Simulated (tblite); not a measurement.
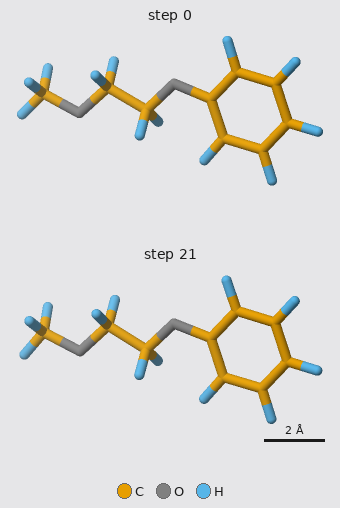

The structure of C$_{9}$H$_{12}$O$_{2}$ before (top) and after (bottom) a relaxation, at one scale.

The picture is a stick view, seen at a tilt.

The calculation used GFN2-xTB geometry optimisation, gas phase (tblite 0.8.0). 

### Summarise the run.

The energy falls by 7.79 kJ/mol in 21 geometry steps. An H atom moves most after the best rigid fit: 0.091 Å. Largest moves by element: H 0.091 Å, O 0.049 Å, C 0.025 Å. Some distances before and after: C–O 1.436 → 1.407 Å, C–H 1.097 → 1.079 Å, C–C 1.394 → 1.379 Å, C–C 1.514 → 1.525 Å. Among the angles between lasting bonds that change: O–C–H 109.1° → 106.6°, C–C–H 118.8° → 121.3°, H–C–H 107.3° → 109.5°.
